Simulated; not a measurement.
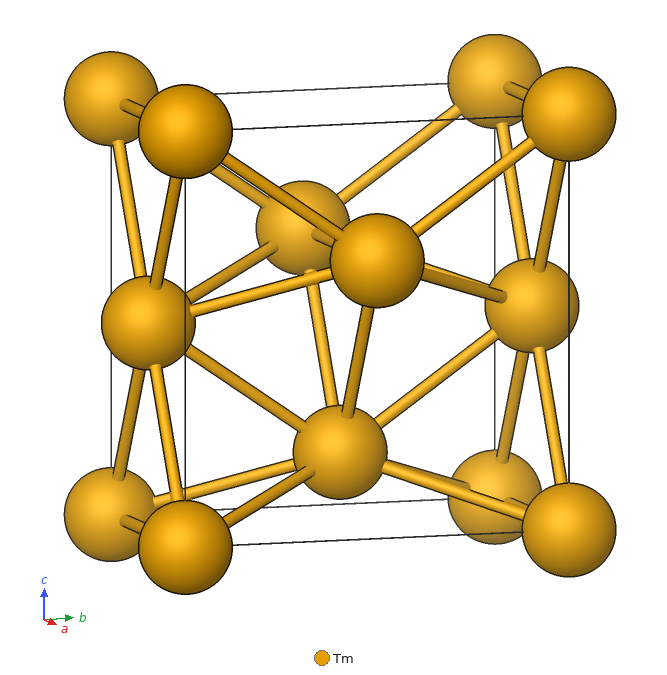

Crystal structure, ball-and-stick style, seen slightly off an axis. The outline marks the unit cell.

Lattice parameters: a = 3.65 Å, b = 6.04 Å, c = 6.30 Å, α = 90.00°, β = 90.00°, γ = 90.00°.

**How many atoms does the cell contain?**

4 (thulium), counting shared atoms by their share.

**What kind of network do the bonds form?**

The bonds build a three-dimensional framework.

**Identify the parent structure behind the distortion.**

Strictly the space group is Cmcm (No. 63, within 0.01 Å). It is a distorted form of a primitive hexagonal structure, space group P6_3/mmc (No. 194) within 0.25 Å: hexagonal close-packed (Mg type).

Starting structure: the standard structure of this element. It was relaxed at fixed volume with DFT PBE, scalar-relativistic, plane waves, PAW.

Time and hardware: the PBE fixed-volume relaxation behind this (4 atoms in its input) needed 2.3 min of wall time on 8 threads (processor not recorded). The program was a development build.
